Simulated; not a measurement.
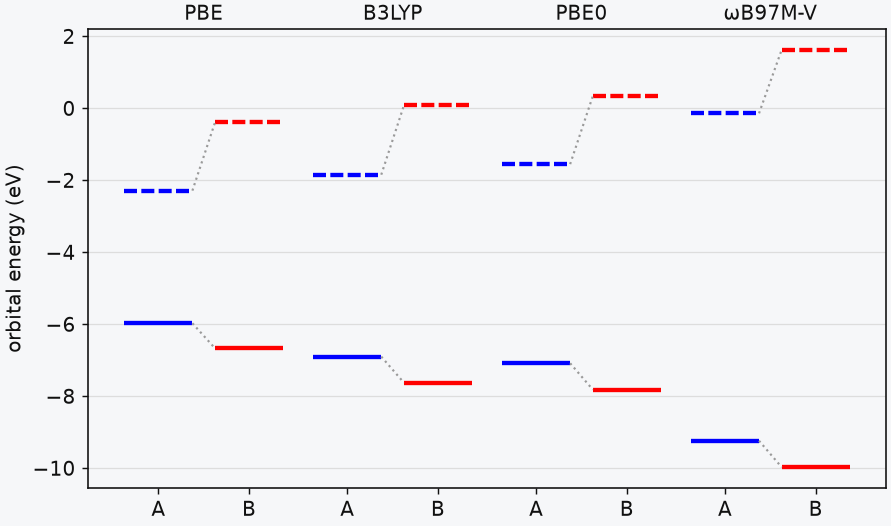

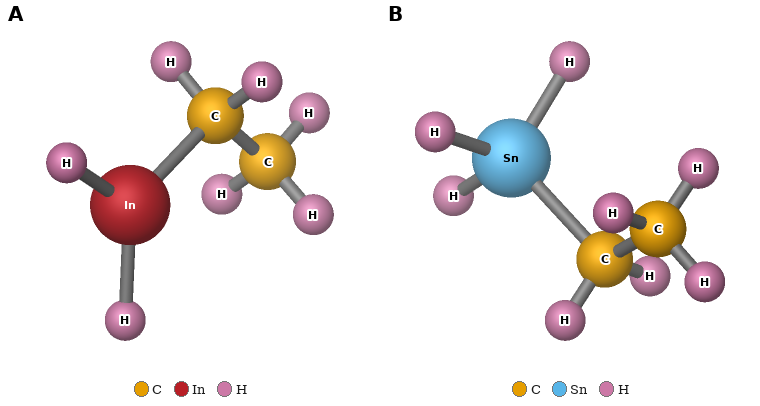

One change: A, C₂H₇In (SMILES C[CH2][InH2]), becomes B, C₂H₈Sn (SMILES C[CH2][SnH3]). InH₂ on C is replaced by SnH₃. HOMO (solid) and LUMO (dashed) computed in def2-TZVPP at PBE0-D4/def2-TZVP geometries, both minima by their frequencies, gas phase. Empty levels above zero depend strongly on the basis.

Q: What does the change do to HOMO and LUMO?

A: PBE: the HOMO falls by 0.70 eV, the LUMO rises by 1.90 eV, and the separation goes from 3.69 to 6.28 eV. B3LYP: the HOMO falls by 0.72 eV, the LUMO rises by 1.93 eV, and the separation goes from 5.06 to 7.71 eV. PBE0: the HOMO falls by 0.73 eV, the LUMO rises by 1.89 eV, and the separation goes from 5.53 to 8.16 eV. ωB97M-V: the HOMO falls by 0.74 eV, the LUMO rises by 1.77 eV, and the separation goes from 9.10 to 11.60 eV.

Q: Do the functionals agree on the effect?

A: They agree on the direction for both levels; the HOMO shift lies between −0.74 and −0.70 eV and the LUMO shift between 1.77 and 1.93 eV, while the separations themselves differ by up to 5.4 eV between functionals.

Known limits of this run: core potentials past krypton; spin-orbit coupling is left out, and with In and Sn it can shift these values.
